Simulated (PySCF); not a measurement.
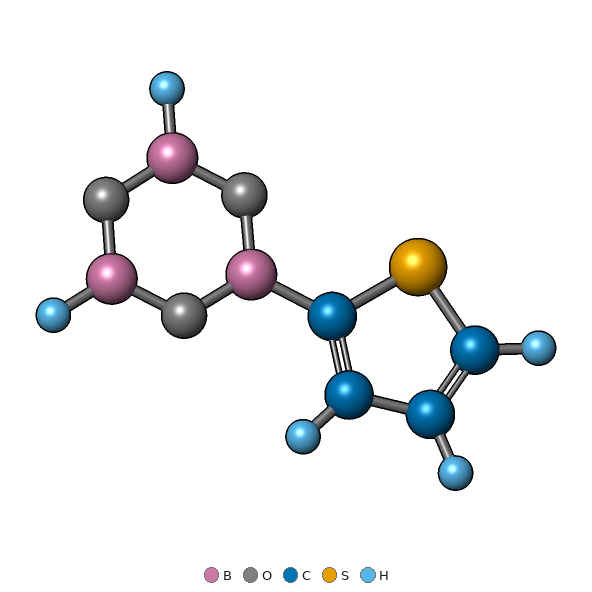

(Drawn from a calculation with PySCF.)

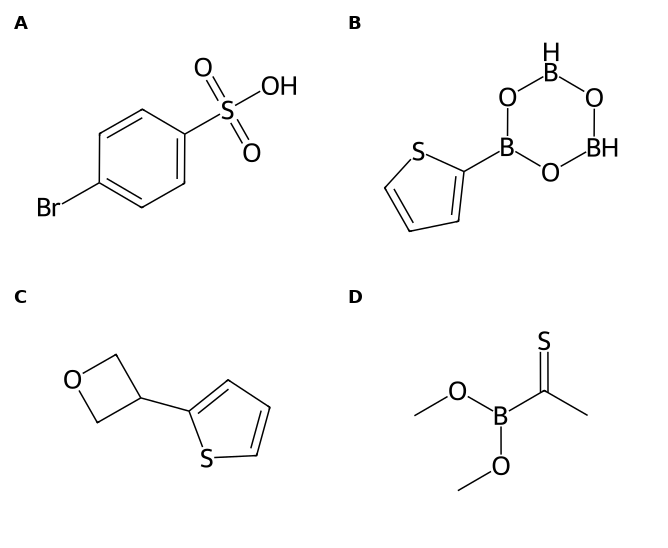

**The first picture shows one of the molecules drawn in the second. Which?**

B, `B1OBOB(c2cccs2)O1`.

Timing: 4 timed runs behind this (inputs of 16 to 17 atoms) took 3.4 to 20 min of wall time each, on one thread (processor not recorded).
